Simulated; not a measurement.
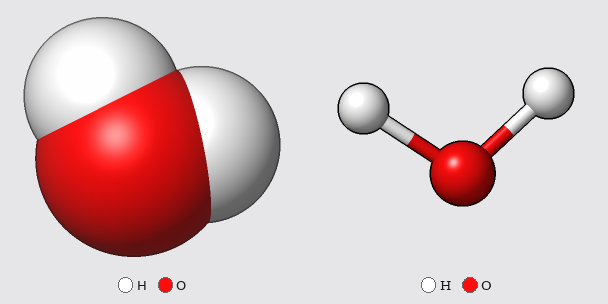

The same structure drawn twice, from different directions.

The geometry was computed by an optimisation with PBE0-D4/def2-TZVP.

Question: What is the molecular formula?

Answer: H2O, 3 atoms: 2 hydrogen and 1 oxygen.

Question: Count the bonded pairs by element.

Answer: 2 O–H. Sticks follow a distance rule.

Question: Which point group does it belong to?

Answer: C2v.

The parts below concern this one geometry. Atoms keep their numbers from picture to picture.

Shape

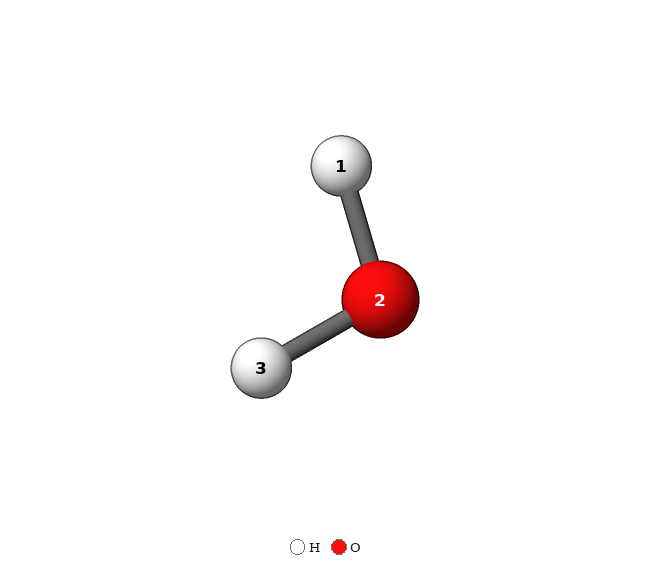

Give the bond lengths.

```csv
bond,length (Å)
H1–O2,0.960
O2–H3,0.960
```

Vibrations

Harmonic vibrations computed with RKS PBE0-D4/def2-TZVP at a stationary point of the same level.

Question: How many vibrational modes are there, and where do they lie?

Answer: 3 modes: 1623, 3852, 3959 cm⁻¹.

Dipole moment

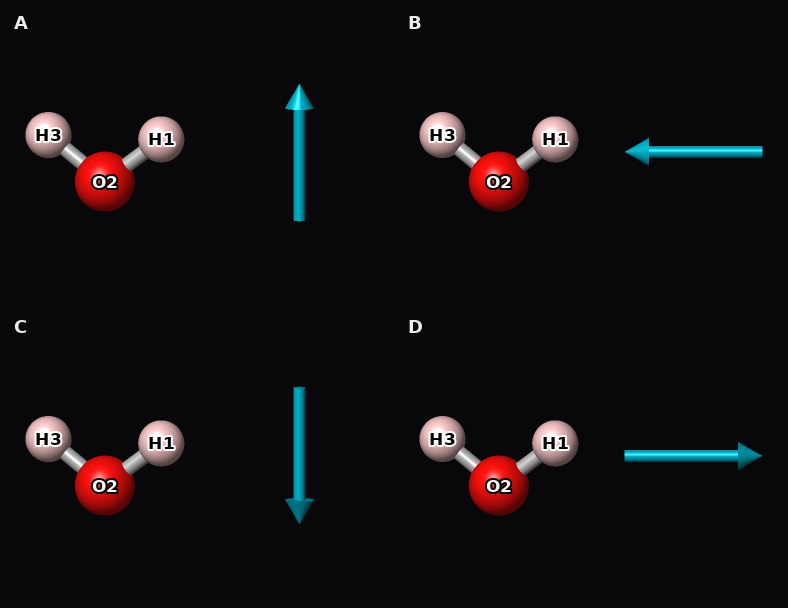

The same molecule four times, each with an arrow. Properties computed with RKS PBE0-D4/def2-TZVP.

Question: Which arrow points along the dipole moment, from the negative to the positive end?

Answer: A. The dipole moment is 2.07 D; it points from the side of O2 to the side of H1, H3 (the outermost atoms at the two ends).

Charges

The questions are on Mulliken charges. Level of theory: RKS PBE0-D4/def2-TZVP.

Give the Mulliken charges atom by atom.

```csv
atom,value (e)
H1,0.32
O2,−0.65
H3,0.32
```

Mulliken values depend strongly on the basis set and can even reverse the polarity of a bond.

Wall times with 3 atoms in the input: PBE0-D4/def2-TZVP relaxation, 0.5 s; PBE0-D4/def2-TZVP vibrational analysis, 0.5 s. They ran on 4 threads of AMD EPYC 7R13. Launch command: `dft run in.yaml --threads 4 --pin off --events-out ev --progress --plain --max-ram 41984MiB --backend cpu`. The times give a sense of scale, and aren't a controlled comparison. The hosts were shared with other jobs. The program was a development build.
